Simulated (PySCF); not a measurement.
# C2H7NSi2: NMR shifts at several levels of theory, part 2 of 2

PySCF 2.14.0. Atoms count from 0.

### 9 Shielding tensors: wB97X-D/pcSseg-2

Job settings and geometry (Å):

```
{"job": {"kind": "nmr", "xc": "wB97X-D", "basis": "pcSseg-2", "pop": false}, "charge": 0, "multiplicity": 1}
N     -1.462618     2.328654    -0.153241
C     -1.565867     1.182390    -0.020722
C     -1.638815    -0.257761     0.110207
Si    -0.345982    -1.141029    -0.996697
Si     1.809708    -0.382006    -0.477025
H     -2.648596    -0.608246    -0.157874
H     -1.459621    -0.540350     1.160640
H     -0.482709    -2.607395    -0.735704
H     -0.685186    -0.871840    -2.426228
H      2.810458    -1.103025    -1.320964
H      1.908236     1.086709    -0.723701
H      2.092894    -0.662832     0.964514
```

With the program's defaults for keys left out, this is: GIAO wB97X-D/pcSseg-2 NMR shielding, non-relativistic, gas phase.

What it wrote:

```text
coarse grid: 10824 points
cycle   1  E = -714.0719356564  dE =  1.682e-01  |g| = 5.275e-01  |ddm| = 2.490e+00
cycle   2  E = -713.9918621710  dE =  8.007e-02  |g| = 8.546e-01  |ddm| = 8.929e-01
cycle   3  E = -714.1460922218  dE = -1.542e-01  |g| = 4.935e-02  |ddm| = 5.313e-01
cycle   4  E = -714.1467330669  dE = -6.408e-04  |g| = 2.606e-02  |ddm| = 8.180e-02
cycle   5  E = -714.1468942093  dE = -1.611e-04  |g| = 3.380e-03  |ddm| = 2.675e-02
cycle   6  E = -714.1468991535  dE = -4.944e-06  |g| = 1.436e-03  |ddm| = 6.912e-03
final grid: 94864 points
cycle   7  E = -714.1659749402  dE = -1.406e-04  |g| = 5.942e-03  |ddm| = 4.998e-02
cycle   8  E = -714.1659765361  dE = -1.596e-06  |g| = 5.606e-03  |ddm| = 7.809e-03
cycle   9  E = -714.1659822710  dE = -5.735e-06  |g| = 1.569e-03  |ddm| = 3.771e-03
cycle  10  E = -714.1659827259  dE = -4.549e-07  |g| = 5.153e-04  |ddm| = 1.076e-03
cycle  11  E = -714.1659827919  dE = -6.599e-08  |g| = 7.767e-05  |ddm| = 3.968e-04
cycle  12  E = -714.1659827934  dE = -1.522e-09  |g| = 1.711e-05  |ddm| = 9.344e-05
cycle  13  E = -714.1659827935  dE = -1.398e-10  |g| = 4.670e-06  |ddm| = 3.771e-05
converged SCF energy = -714.1659827935

GIAO shielding tensors (ppm)
atom      isotropic    diamagn.    paramagn.     s11        s22        s33       span
  0 N      -38.579     334.589    -373.167   -218.553   -198.773    301.589    520.142
  1 C       58.106     266.150    -208.045    -61.992    -55.761    292.069    354.061
  2 C      186.998     246.893     -59.895    177.063    180.587    203.345     26.282
  3 Si     405.449     879.765    -474.316    376.243    397.296    442.807     66.564
  4 Si     451.468     880.543    -429.075    447.817    451.756    454.832      7.015
  5 H       29.548      27.295       2.253     24.443     27.672     36.529     12.086
  6 H       29.884      30.682      -0.798     25.742     27.744     36.165     10.422
  7 H       27.283      29.104      -1.821     24.015     25.352     32.480      8.465
  8 H       27.182      29.100      -1.918     24.058     25.504     31.985      7.927
  9 H       27.782      28.649      -0.867     24.813     25.354     33.180      8.367
 10 H       27.405      30.366      -2.961     24.128     26.227     31.860      7.733
 11 H       27.801      30.067      -2.267     24.787     25.875     32.740      7.953
```

It took 52 s on 1 thread of Arm Neoverse V1, shared host; peak memory 1.3 GiB.

Key values: δ C1 126.3, C2 -2.6, N0 298.6, Si3 -64.7, H7 4.12, H9 3.69 ppm (means over like atoms).

### 10 NMR shieldings: LC-wPBE/pcSseg-2

Same as in step 9 but for these lines:

```diff
@@ -1,2 +1,2 @@
-{"job": {"kind": "nmr", "xc": "wB97X-D", "basis": "pcSseg-2", "pop": false}, "charge": 0, "multiplicity": 1}
+{"job": {"kind": "nmr", "xc": "LC-wPBE", "basis": "pcSseg-2", "pop": false}, "charge": 0, "multiplicity": 1}
 N     -1.462618     2.328654    -0.153241
```

With the program's defaults for keys left out, this is: GIAO LC-wPBE/pcSseg-2 NMR shielding, non-relativistic, gas phase.

What it wrote:

```text
coarse grid: 10824 points
cycle   1  E = -713.8387391750  dE =  1.825e-01  |g| = 5.645e-01  |ddm| = 2.486e+00
cycle   2  E = -713.7930024969  dE =  4.574e-02  |g| = 8.168e-01  |ddm| = 8.471e-01
cycle   3  E = -713.9268936719  dE = -1.339e-01  |g| = 5.214e-02  |ddm| = 4.794e-01
cycle   4  E = -713.9278325341  dE = -9.389e-04  |g| = 2.484e-02  |ddm| = 8.463e-02
cycle   5  E = -713.9279719875  dE = -1.395e-04  |g| = 3.577e-03  |ddm| = 2.876e-02
cycle   6  E = -713.9279795334  dE = -7.546e-06  |g| = 9.178e-04  |ddm| = 8.496e-03
final grid: 94864 points
cycle   7  E = -713.9462412109  dE = -9.918e-05  |g| = 5.921e-03  |ddm| = 3.803e-02
cycle   8  E = -713.9462440477  dE = -2.837e-06  |g| = 3.238e-03  |ddm| = 5.006e-03
cycle   9  E = -713.9462451547  dE = -1.107e-06  |g| = 6.338e-04  |ddm| = 1.972e-03
cycle  10  E = -713.9462452137  dE = -5.898e-08  |g| = 4.265e-04  |ddm| = 6.155e-04
cycle  11  E = -713.9462452545  dE = -4.078e-08  |g| = 8.858e-05  |ddm| = 3.270e-04
cycle  12  E = -713.9462452570  dE = -2.508e-09  |g| = 2.039e-05  |ddm| = 1.038e-04
cycle  13  E = -713.9462452573  dE = -3.075e-10  |g| = 3.650e-06  |ddm| = 6.458e-05
converged SCF energy = -713.9462452573

GIAO shielding tensors (ppm)
atom      isotropic    diamagn.    paramagn.     s11        s22        s33       span
  0 N      -36.399     335.052    -371.452   -216.519   -197.135    304.456    520.976
  1 C       57.106     265.477    -208.370    -63.898    -57.794    293.011    356.910
  2 C      191.909     246.217     -54.308    181.811    185.845    208.073     26.262
  3 Si     412.368     879.271    -466.902    384.760    402.890    449.456     64.696
  4 Si     456.949     880.129    -423.181    452.833    457.121    460.893      8.061
  5 H       29.622      27.669       1.952     24.413     27.553     36.899     12.486
  6 H       29.942      30.647      -0.705     25.695     27.613     36.519     10.824
  7 H       27.317      29.070      -1.754     23.982     25.321     32.648      8.667
  8 H       27.208      29.020      -1.812     24.031     25.466     32.126      8.095
  9 H       27.803      28.626      -0.823     24.756     25.329     33.325      8.569
 10 H       27.429      30.162      -2.733     24.077     26.209     32.000      7.922
 11 H       27.814      29.894      -2.080     24.718     25.857     32.866      8.147
```

Wall time 63 s (1 thread of Arm Neoverse V1, shared host); peak memory 1.2 GiB.

This run: δ C1 131.2, C2 -3.6, N0 300.5, Si3 -65.7, H7 4.05, H9 3.64 ppm (means over like atoms).

### 11 NMR shieldings: PBE0/STO-3G

Same as in step 10 but for these lines:

```diff
@@ -1,2 +1,2 @@
-{"job": {"kind": "nmr", "xc": "LC-wPBE", "basis": "pcSseg-2", "pop": false}, "charge": 0, "multiplicity": 1}
+{"job": {"kind": "nmr", "xc": "PBE0", "basis": "STO-3G", "pop": true}, "charge": 0, "multiplicity": 1}
 N     -1.462618     2.328654    -0.153241
```

Method: GIAO PBE0/STO-3G NMR shielding, non-relativistic, gas phase.

What it wrote:

```text
coarse grid: 10824 points
cycle   1  E = -705.3504063118  dE = -5.256e-02  |g| = 5.021e-01  |ddm| = 4.202e+00
cycle   2  E = -705.0843450802  dE =  2.661e-01  |g| = 1.111e+00  |ddm| = 1.633e+00
cycle   3  E = -705.4256001738  dE = -3.413e-01  |g| = 5.588e-02  |ddm| = 1.133e+00
cycle   4  E = -705.4266020955  dE = -1.002e-03  |g| = 1.456e-02  |ddm| = 9.873e-02
cycle   5  E = -705.4266656019  dE = -6.351e-05  |g| = 2.924e-03  |ddm| = 2.308e-02
cycle   6  E = -705.4266685381  dE = -2.936e-06  |g| = 6.068e-04  |ddm| = 5.021e-03
final grid: 94864 points
cycle   7  E = -705.3932107742  dE = -4.034e-06  |g| = 2.303e-03  |ddm| = 9.874e-03
cycle   8  E = -705.3932106958  dE =  7.843e-08  |g| = 2.485e-03  |ddm| = 6.182e-03
cycle   9  E = -705.3932122743  dE = -1.578e-06  |g| = 9.289e-04  |ddm| = 3.281e-03
cycle  10  E = -705.3932124943  dE = -2.200e-07  |g| = 4.415e-05  |ddm| = 9.078e-04
cycle  11  E = -705.3932124950  dE = -7.282e-10  |g| = 1.515e-05  |ddm| = 8.999e-05
converged SCF energy = -705.3932124950

GIAO shielding tensors (ppm)
atom      isotropic    diamagn.    paramagn.     s11        s22        s33       span
  0 N       72.078     321.712    -249.634    -55.825    -42.272    314.331    370.155
  1 C      140.334     267.627    -127.293     61.738     68.192    291.072    229.335
  2 C      228.746     246.227     -17.481    218.479    221.603    246.156     27.678
  3 Si     569.387     870.561    -301.174    531.964    567.363    608.835     76.871
  4 Si     603.463     871.068    -267.606    597.758    598.212    614.417     16.659
  5 H       31.375      28.491       2.884     25.310     28.520     40.294     14.984
  6 H       31.493      31.608      -0.115     26.354     28.665     39.461     13.106
  7 H       30.582      30.918      -0.336     26.414     27.928     37.404     10.991
  8 H       30.459      31.241      -0.781     26.639     28.062     36.678     10.039
  9 H       30.920      30.100       0.819     27.150     28.019     37.589     10.440
 10 H       30.672      32.935      -2.263     26.764     28.923     36.328      9.564
 11 H       30.888      32.562      -1.673     27.119     28.552     36.994      9.876
```

It took 2.9 s on 1 thread of Arm Neoverse V1, shared host; peak memory 0.44 GiB.

In short: δ C1 94.4, C2 5.9, N0 222.6, Si3 -51.8, H7 2.08, H9 1.78 ppm (means over like atoms).

### 12 Nuclear shieldings: PBE0/6-31G

Same as in step 11 but for these lines:

```diff
@@ -1,2 +1,2 @@
-{"job": {"kind": "nmr", "xc": "PBE0", "basis": "STO-3G", "pop": true}, "charge": 0, "multiplicity": 1}
+{"job": {"kind": "nmr", "xc": "PBE0", "basis": "6-31G", "pop": true}, "charge": 0, "multiplicity": 1}
 N     -1.462618     2.328654    -0.153241
```

Method: GIAO PBE0/6-31G NMR shielding, non-relativistic, gas phase.

What it wrote:

```text
coarse grid: 10824 points
cycle   1  E = -713.6051893067  dE =  2.635e-01  |g| = 4.198e-01  |ddm| = 3.187e+00
cycle   2  E = -713.4402435802  dE =  1.649e-01  |g| = 9.566e-01  |ddm| = 1.290e+00
cycle   3  E = -713.6512648121  dE = -2.110e-01  |g| = 7.943e-02  |ddm| = 8.647e-01
cycle   4  E = -713.6528843935  dE = -1.620e-03  |g| = 2.779e-02  |ddm| = 1.166e-01
cycle   5  E = -713.6530760911  dE = -1.917e-04  |g| = 5.421e-03  |ddm| = 3.353e-02
cycle   6  E = -713.6530848166  dE = -8.726e-06  |g| = 7.132e-04  |ddm| = 7.693e-03
final grid: 94864 points
cycle   7  E = -713.5958923211  dE = -7.821e-06  |g| = 3.886e-03  |ddm| = 1.337e-02
cycle   8  E = -713.5958912349  dE =  1.086e-06  |g| = 4.474e-03  |ddm| = 9.015e-03
cycle   9  E = -713.5958962059  dE = -4.971e-06  |g| = 1.406e-03  |ddm| = 5.061e-03
cycle  10  E = -713.5958966337  dE = -4.279e-07  |g| = 2.121e-04  |ddm| = 1.226e-03
cycle  11  E = -713.5958966445  dE = -1.076e-08  |g| = 2.640e-05  |ddm| = 2.147e-04
cycle  12  E = -713.5958966447  dE = -2.125e-10  |g| = 5.688e-06  |ddm| = 4.676e-05
converged SCF energy = -713.5958966447

GIAO shielding tensors (ppm)
atom      isotropic    diamagn.    paramagn.     s11        s22        s33       span
  0 N       -2.423     336.885    -339.308   -165.249   -148.520    306.501    471.750
  1 C       84.193     263.374    -179.181    -23.602    -16.815    292.997    316.599
  2 C      200.659     252.164     -51.505    189.936    194.363    217.679     27.743
  3 Si     482.971     881.040    -398.068    449.022    475.093    524.800     75.778
  4 Si     528.906     882.036    -353.130    524.385    528.451    533.882      9.498
  5 H       30.774      28.334       2.439     24.740     28.837     38.744     14.005
  6 H       31.084      30.019       1.065     26.117     29.051     38.084     11.967
  7 H       28.904      29.361      -0.457     24.941     26.728     35.044     10.103
  8 H       28.671      29.384      -0.713     24.950     26.799     34.265      9.315
  9 H       29.444      28.928       0.516     25.986     26.569     35.777      9.791
 10 H       28.964      30.132      -1.168     25.226     27.387     34.280      9.054
 11 H       29.359      29.781      -0.422     25.940     27.074     35.063      9.123
```

Wall time 5.8 s (1 thread of Arm Neoverse V1, shared host); peak memory 0.44 GiB.

Key values: δ C1 115.3, C2 -1.1, N0 263.1, Si3 -38.2, H7 3.82, H9 3.36 ppm (means over like atoms).

### 13 Run by run: NMR shifts

Shifts (ppm) of some atoms, chosen among heavy atoms and hydrogens apart, means over like atoms, with basis size and wall time:

```csv
run,C1,C2,H7,H9,N0,Si3,Si4,functions,time
PBE0/pcSseg-2,124.8,-2.3,4.18,3.71,300.2,-65.0,-111.6,292,38 s
mPW1PW91/pcSseg-2,124.7,-2.1,4.15,3.70,300.1,-64.1,-110.1,292,37 s
WP04/pcSseg-2,120.6,0.6,3.61,3.26,288.8,-53.3,-93.0,292,39 s
B97-2/pcSseg-2,122.1,-1.8,4.10,3.65,292.0,-62.5,-107.4,292,36 s
BHandHLYP/pcSseg-2,126.9,-3.2,3.99,3.59,302.2,-60.7,-105.3,292,38 s
CAM-B3LYP/pcSseg-2,126.9,-3.2,4.08,3.65,301.2,-64.5,-112.2,292,54 s
wB97X-D/pcSseg-2,126.3,-2.6,4.12,3.69,298.6,-64.7,-110.8,292,52 s
LC-wPBE/pcSseg-2,131.2,-3.6,4.05,3.64,300.5,-65.7,-110.3,292,63 s
PBE0/STO-3G,94.4,5.9,2.08,1.78,222.6,-51.8,-85.9,40,2.9 s
PBE0/6-31G,115.3,-1.1,3.82,3.36,263.1,-38.2,-84.2,67,5.8 s
```

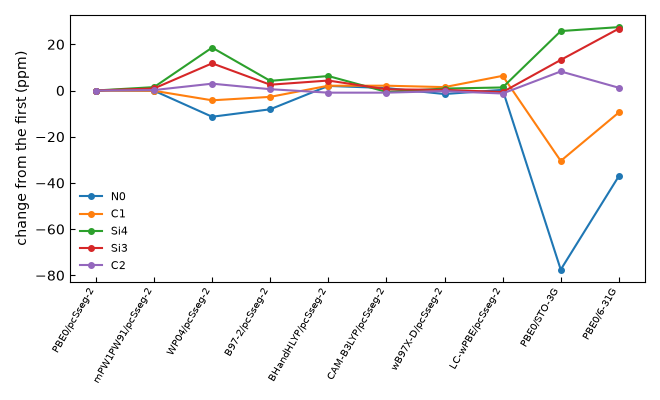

How five of the tabulated atoms move from run to run.

### 14 What came out

This closing draws on all 2 parts.

| quantity | value |
| --- | --- |
| point group | C1 |
| rotational constants (main isotopes) | 4.29, 1.81, 1.39 GHz |
| ¹³C shifts against TMS (PBE0/pcSseg-2) | 124.8, -2.3 ppm |
| ¹H shifts against TMS (PBE0/pcSseg-2, means over atoms taken as alike) | 4.18, 3.71, 1.75 ppm |
| ¹⁵N shifts against NH3 (PBE0/pcSseg-2) | 300.2 ppm |
| ²⁹Si shifts against TMS (PBE0/pcSseg-2) | -65.0, -111.6 ppm |
| range of the shift of N0 | 222.6 to 302.2 ppm |
| property runs in this session | 10, of which 0 failed and 1 gave unsound results |

In words: Single values in the summary come from the first run of each kind that ended normally (PBE0/pcSseg-2), which need not be the best level. Over 5 steps the energy fell by 0.275 eV; of the close pairs, Si3–Si4 changed most, 2.277 to 2.344 Å. No frequency check was run at this level, so the end point may be a saddle. The most deshielded carbon is C1 (nitrile carbon), at 124.8 ppm: C≡N carbons fall here, among the sp2 signals but without a proton. At PBE0/pcSseg-2: The widest tensor belongs to N0: span 518 ppm, with a paramagnetic part of -375 ppm. Across the 10 runs the shift of N0 moves most, between 222.6 (PBE0/STO-3G) and 302.2 ppm (BHandHLYP/pcSseg-2). A minimal basis is unusable for shieldings, so that end is no result.
